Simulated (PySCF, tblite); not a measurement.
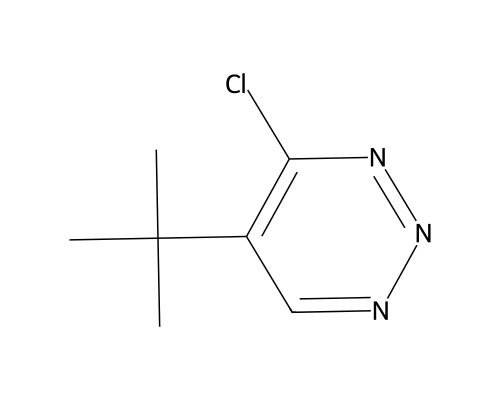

A structural formula.

**Write the SMILES.**

CC(C)(C)c1cnnnc1Cl

**What is the molecular formula?**

C7H10ClN3.

**An optimisation with GFN2-xTB gave a structure of which point group?**

Cs.

The parts below concern this one geometry. Atoms keep their numbers from picture to picture. The geometry was computed by an optimisation with GFN2-xTB. A GFN2-xTB frequency run at this geometry shows a minimum.

**Shape**

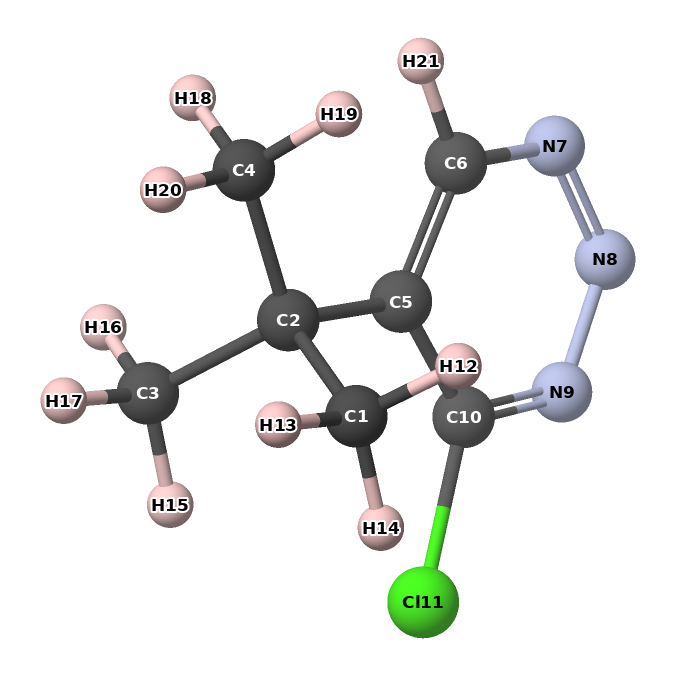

A GFN2-xTB frequency run at this geometry shows a minimum.

Give the bond lengths. Leave out bonds to hydrogen.

| bond | length (Å) | order |
| --- | --- | --- |
| C1–C2 | 1.535 | single |
| C2–C3 | 1.535 | single |
| C2–C4 | 1.533 | single |
| C2–C5 | 1.512 | single |
| C5–C6 | 1.398 | aromatic |
| C5–C10 | 1.404 | aromatic |
| C6–N7 | 1.324 | aromatic |
| N7–N8 | 1.284 | aromatic |
| N8–N9 | 1.287 | aromatic |
| N9–C10 | 1.322 | aromatic |
| C10–Cl11 | 1.721 | single |

**NMR shielding**

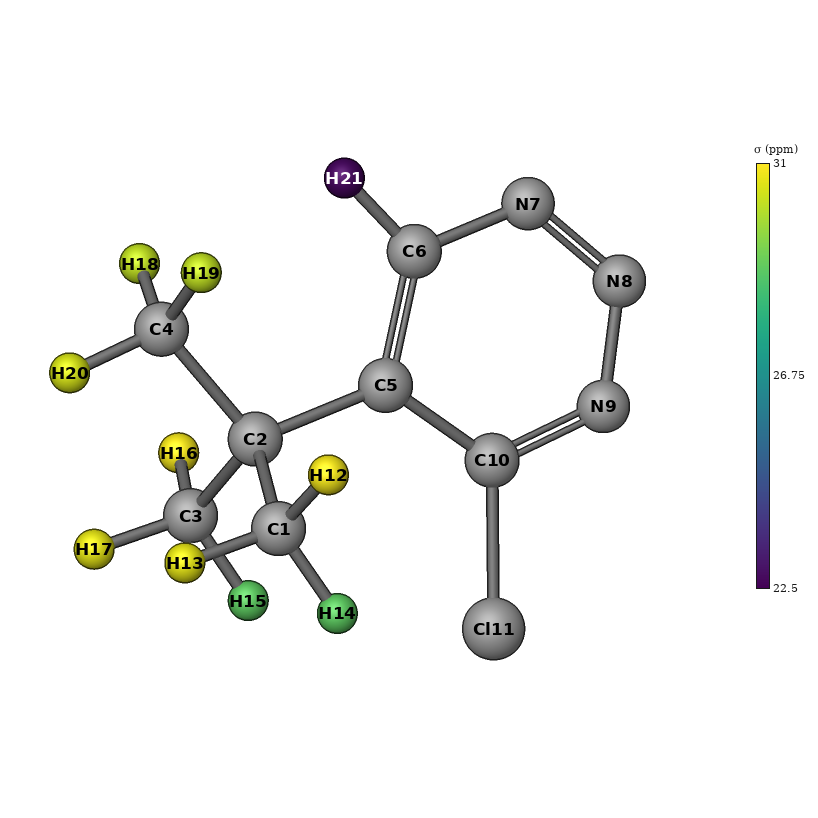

Atoms are coloured by their isotropic NMR shieldings (H only, the others grey). A GFN2-xTB frequency run at this geometry shows a minimum. Properties computed with GIAO PBE0/pcSseg-1 NMR shielding, non-relativistic, gas phase (PySCF 2.14.0).

List the isotropic NMR shieldings of the H atoms.

```
atom  σ (ppm)
 H12    30.86
 H13    30.67
 H14    28.90
 H15    28.90
 H16    30.85
 H17    30.67
 H18    30.17
 H19    30.17
 H20    30.46
 H21    22.71
```

**Ring current**

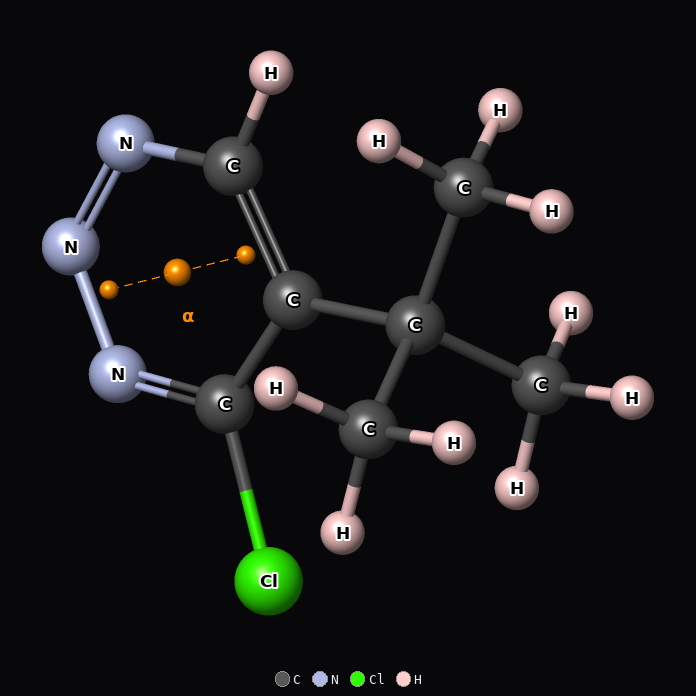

The small points mark where nucleus-independent chemical shifts (NICS) were computed: at the centre of each lettered ring and 1 Å above and below it. A GFN2-xTB frequency run at this geometry shows a minimum. Method: GIAO PBE0/pcSseg-1 NMR shielding, non-relativistic, gas phase (PySCF 2.14.0).

Give NICS(0), NICS(1) and the out-of-plane component NICS(1)zz for each ring (means of the two sides).

```json
{"ring": "α", "members": "C3N3", "NICS(0)": "−5.4", "NICS(1)": "−11.4", "NICS(1)zz": "−26.4"}
```

Values in ppm.

**What do the values say about the ring currents?**

Ring α: diatropic, as in an aromatic ring. NICS is one index among several.

**Charges**

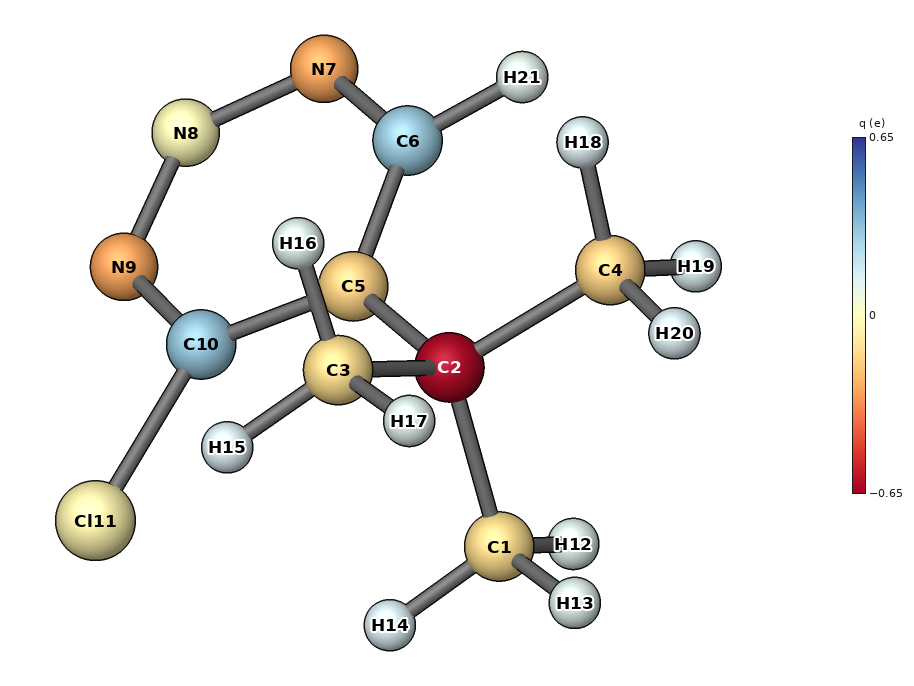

Atoms are coloured by their Mulliken charges. A GFN2-xTB frequency run at this geometry shows a minimum. Method: PBE0/pcSseg-1, gas phase (PySCF 2.14.0).

**Which atom carries the highest charge (most positive or least negative)?**

C10 (0.30 e).

**And the lowest?**

C2 (−0.61 e).

Give the Mulliken charges atom by atom.

```
atom  value (e)
  C1      −0.13
  C2      −0.61
  C3      −0.13
  C4      −0.16
  C5      −0.16
  C6       0.28
  N7      −0.27
  N8      −0.02
  N9      −0.27
 C10       0.30
Cl11      −0.04
 H12       0.11
 H13       0.12
 H14       0.13
 H15       0.13
 H16       0.11
 H17       0.12
 H18       0.13
 H19       0.13
 H20       0.13
 H21       0.10
```

**Electronic properties**

A GFN2-xTB frequency run at this geometry shows a minimum. Method: PBE0/pcSseg-1, gas phase (PySCF 2.14.0).

What does the calculation give?

- dipole moment: 5.72 D
- HOMO energy (Kohn–Sham orbital): −7.33 eV
- LUMO energy (Kohn–Sham orbital): −1.95 eV
- HOMO–LUMO gap: 5.38 eV

Mulliken values depend strongly on the basis set and can even reverse the polarity of a bond.

Wall-clock with 21 atoms in the input: PBE0/pcSseg-1 NMR shielding in PySCF, 56 s, on one thread of Arm Neoverse V2. The hosts were shared with other jobs.
